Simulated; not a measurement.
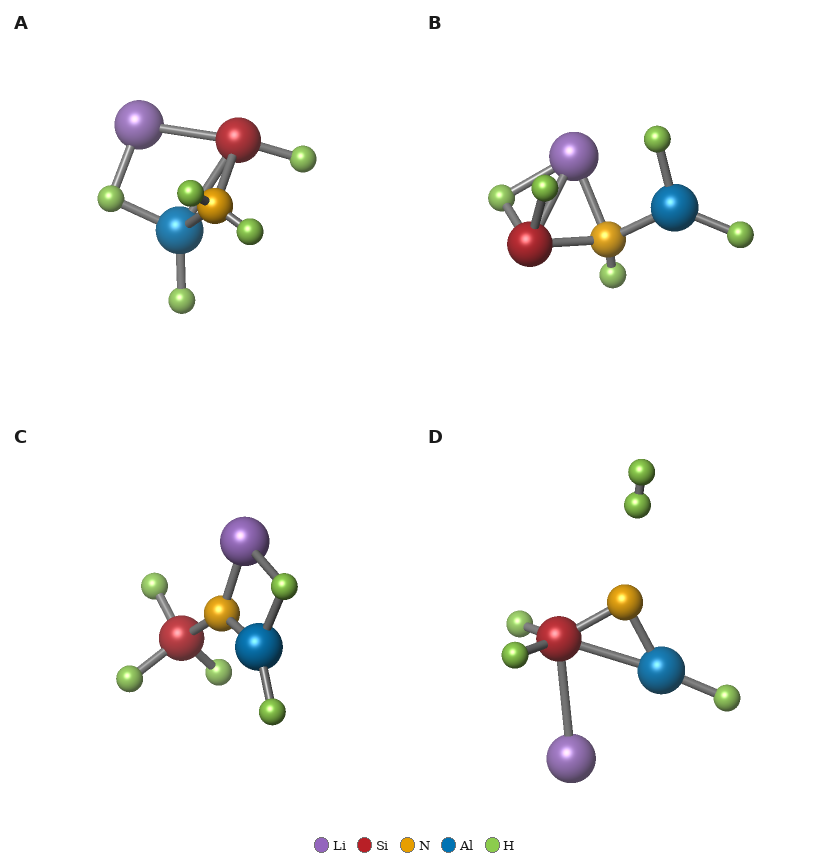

4 stationary structures of one formula. Geometries: PBE-D4/def2-SVP. Electronic energies: PBE-D4/def2-SVP, without zero-point energy. No frequency run is at hand to confirm each as a minimum. Each is one conformer, not always the lowest.

Which is lowest in energy, and by how much?

C is lowest; B lies 14.8 kcal/mol above it, A lies 19.1 kcal/mol above it, D lies 78.3 kcal/mol above it.

Time and hardware: 4 timed runs behind this (inputs of 9 atoms) needed 37 to 56 s of wall time each, on 2 threads of Arm Neoverse V1. The hosts were shared with other jobs. The program was a development build.
